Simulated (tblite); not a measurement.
# C5H15OPSi2: the cost of one run

Computed with tblite 0.8.0 (tight binding) and PySCF 2.14.0 (DFT, with response routines of our own); each step states its level. Atoms count from 0 throughout.

## (1) The molecule as given

24 atoms, charge 0, multiplicity 1; geometry from: MMFF94s geometry.

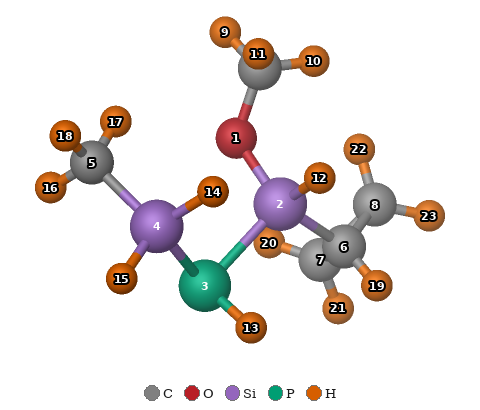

The starting geometry (carbon grey, oxygen red, silicon purple, phosphorus teal, hydrogen orange), atoms numbered.

## (2) GFN2-xTB relaxation, conformer 1

What the job is given:

```
{"job": {"xc": "GFN2-xTB", "basis": "xTB", "kind": "relax"}, "charge": 0, "multiplicity": 1}
C     -0.370400     1.451000     1.874300
O     -0.104800     0.240800     1.193900
Si    -0.440900     0.119100    -0.414000
P      1.093200    -1.139100    -1.356600
Si     2.761600     0.281300    -1.151200
C      3.466800     0.262300     0.537400
C     -2.106000    -0.682200    -0.765600
C     -2.501800    -1.897800     0.035400
C     -3.213800    -0.598900     0.250500
H     -0.121900     1.326300     2.934800
H     -1.445800     1.708600     1.818200
H      0.224500     2.270300     1.476000
H     -0.426600     1.474100    -1.014500
H      0.766000    -0.883200    -2.697600
H      2.307300     1.652200    -1.538500
H      3.795300    -0.128800    -2.125400
H      3.795800    -0.739100     0.831200
H      2.750200     0.601200     1.288100
H      4.345300     0.921700     0.611700
H     -2.375400    -0.663900    -1.803900
H     -1.870500    -2.260800     0.832300
H     -3.042700    -2.689200    -0.486600
H     -3.055600    -0.091600     1.213200
H     -4.241700    -0.514500    -0.121300
```

Launch:

```bash
$ OMP_NUM_THREADS=1 python ens_run.py task.json out
```

This one command runs the whole study; its stages follow in the order run.

**Question.** How long does this first job take on 1 thread of Arm Neoverse V1, shared host?

About 4.8 s.
